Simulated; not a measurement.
# The band structure of InCl₃ monolayer

InCl₃ monolayer; a = 6.470 Å in the plane. The bands below were computed with PBE (a plane-wave cutoff of 420 eV and 12 × 12 × 1 k-points). Zero is the top of the valence band.

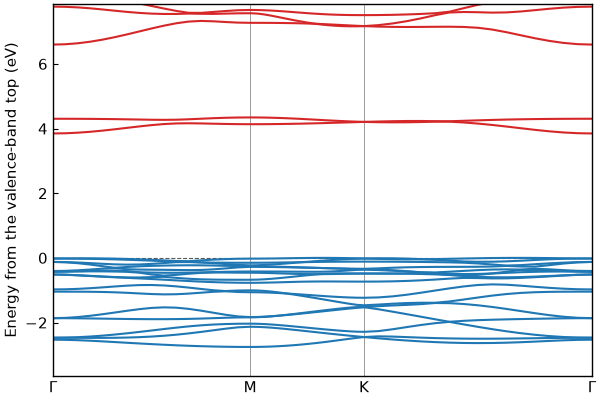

On the lines shown, the highest filled state is between Γ and K (about 31 % of the way from Γ), the lowest empty one at Γ. That makes an indirect gap of 3.85 eV. Vertical transitions start at 3.87 eV, at Γ. Another maximum, between K and Γ (about 6 % of the way from K), lies only 12 meV lower. The top valence bands (16 of them) reach down to −2.8 eV. Gaps from PBE tend to fall short of measured ones, often by a third or more. Spin–orbit coupling is left out.

```
point  highest filled (eV)  lowest empty (eV)  difference (eV)
    Γ                −0.02               3.85             3.87
    M                −0.02               4.14             4.16
    K                −0.02               4.21             4.23
```

Measured cost: 43 s on 2 threads of Intel Xeon Platinum 8488C (Sapphire Rapids), shared host (SCF, bands and DOS, PBE-D3(BJ), InCl3, 8 atoms, k-mesh 12×12×1, cutoff 420 eV).
